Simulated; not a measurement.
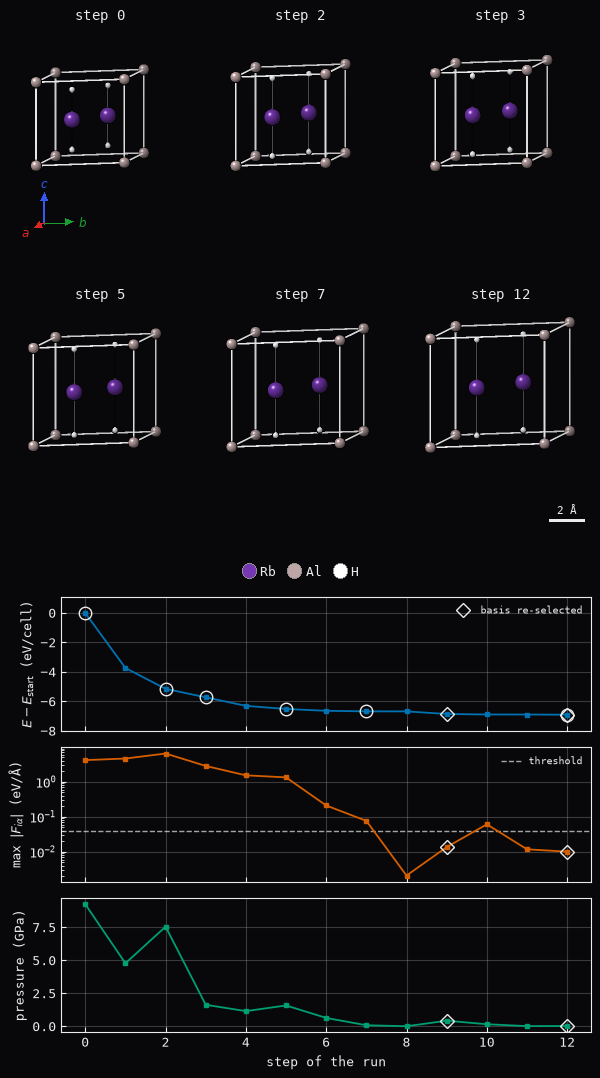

Frames of a relaxation of crystalline Rb2AlH4 (a generated structure, set up in P6/mmm) (coarse preliminary run), marked on the history of the run. A ball-and-stick model of the cell of the calculation, seen slightly off an axis.

Level of theory: DFT PBE, scalar-relativistic, plane waves, PAW.

Input
```yaml
crystal:
  lattice:
    - [5.39211633, 0.0, 0.0]
    - [-2.69605817, 4.66970972, 0.0]
    - [0.0, 0.0, 4.88190857]
  atoms:
    - { symbol: Rb, position: [0.33333333, 0.66666667, 0.5] }
    - { symbol: Rb, position: [0.66666667, 0.33333333, 0.5] }
    - { symbol: Al, position: [0.0, 0.0, 0.0] }
    - { symbol: H, position: [0.33333333, 0.66666667, 0.13883281] }
    - { symbol: H, position: [0.66666667, 0.33333333, 0.13883281] }
    - { symbol: H, position: [0.66666667, 0.33333333, 0.86116719] }
    - { symbol: H, position: [0.33333333, 0.66666667, 0.86116719] }
basis:
  ecutwfc: 420
kpoints:
  mp_grid: { grid: [6, 6, 4] }
hamiltonian:
  xc: pbe
scf:
  occupations: { method: gaussian, width: 0.1 }
  lower_state_search: "off"
output:
  forces: true
  stress: true
  eigenvalues: true
relax:
  adjacent_minimum: "off"
  f_tol: 0.04
  max_steps: 70
  cell: { stress_tol: 0.4 }
```

Command:
```bash
dft run input.yaml --threads 1 --pin off --max-ram 2048MiB --backend cpu --events-out ev --progress --plain --runs-dir out
```

> Describe the path.

The largest moves relative to the cell, 0.51 Å, are those of H4, H5, H6 and H7. H6 goes along +c. Al and Rb stay in place. The volume changes by +118.2 %, with a = b 5.392 → 6.976 Å (+29.4 %), c 4.882 → 6.364 Å (+30.3 %). Some distances before and after: Rb1–H4 1.763 → 2.809 Å, Rb1–Rb2 3.113 → 4.027 Å, H4–H7 1.356 → 0.746 Å. The space group stays P6/mmm (No. 191). The energy falls by 6.900 eV per cell of the calculation in 10 accepted moves (12 points after the start). The largest force component goes from 4.2 to 0.01 eV/Å. The pressure goes from 9.26 to 0.03 GPa. At 2 points the geometry stayed and the basis and grid were re-selected for the new cell (energy shift of 0.177 eV per cell of the calculation at most each time). Energy changes below include the shifts from bases selected anew. From step 0 to 2: H atoms move most (0.41 Å), volume +10.4 %, energy −5.145 eV per cell of the calculation. From step 2 to 3: H atoms move most (0.10 Å), volume +8.9 %, energy −0.574 eV per cell of the calculation. From step 3 to 5: H atoms move most (0.10 Å), volume +26.3 %, energy −0.791 eV per cell of the calculation. From step 5 to 7: volume +22.0 %, energy −0.163 eV per cell of the calculation. From step 7 to 12: H atoms move most (0.02 Å), volume +17.8 %, energy −0.227 eV per cell of the calculation.

```json
{"step": "0", "E − E(0), meV/atom": "0.00", "largest force component, eV/Å": "4.1967", "pressure, GPa": "9.26", "volume, Å³/atom": "17.561", "note": ""}
{"step": "1", "E − E(0), meV/atom": "-532.70", "largest force component, eV/Å": "4.6564", "pressure, GPa": "4.78", "volume, Å³/atom": "18.112", "note": ""}
{"step": "2", "E − E(0), meV/atom": "-735.01", "largest force component, eV/Å": "6.4799", "pressure, GPa": "7.56", "volume, Å³/atom": "19.381", "note": ""}
{"step": "3", "E − E(0), meV/atom": "-817.01", "largest force component, eV/Å": "2.8596", "pressure, GPa": "1.64", "volume, Å³/atom": "21.105", "note": ""}
{"step": "4", "E − E(0), meV/atom": "-899.87", "largest force component, eV/Å": "1.5399", "pressure, GPa": "1.16", "volume, Å³/atom": "23.794", "note": ""}
{"step": "5", "E − E(0), meV/atom": "-930.03", "largest force component, eV/Å": "1.3454", "pressure, GPa": "1.59", "volume, Å³/atom": "26.645", "note": ""}
{"step": "6", "E − E(0), meV/atom": "-948.02", "largest force component, eV/Å": "0.2113", "pressure, GPa": "0.64", "volume, Å³/atom": "29.212", "note": ""}
{"step": "7", "E − E(0), meV/atom": "-953.32", "largest force component, eV/Å": "0.0767", "pressure, GPa": "0.09", "volume, Å³/atom": "32.517", "note": ""}
{"step": "8", "E − E(0), meV/atom": "-953.47", "largest force component, eV/Å": "0.0021", "pressure, GPa": "0.01", "volume, Å³/atom": "32.872", "note": ""}
{"step": "9", "E − E(0), meV/atom": "-978.77", "largest force component, eV/Å": "0.0136", "pressure, GPa": "0.43", "volume, Å³/atom": "32.872", "note": "same geometry, new basis"}
{"step": "10", "E − E(0), meV/atom": "-983.53", "largest force component, eV/Å": "0.0612", "pressure, GPa": "0.16", "volume, Å³/atom": "36.238", "note": ""}
{"step": "11", "E − E(0), meV/atom": "-983.76", "largest force component, eV/Å": "0.0118", "pressure, GPa": "0.02", "volume, Å³/atom": "38.310", "note": ""}
{"step": "12", "E − E(0), meV/atom": "-985.72", "largest force component, eV/Å": "0.0101", "pressure, GPa": "0.03", "volume, Å³/atom": "38.310", "note": "same geometry, new basis"}
```

Run time: the PBE cell relaxation behind this (7 atoms in its input) needed 45 s of wall time on one thread of Arm Neoverse V2, with a peak memory of 0.46 GiB. The host was shared with other jobs. The program was a development build.
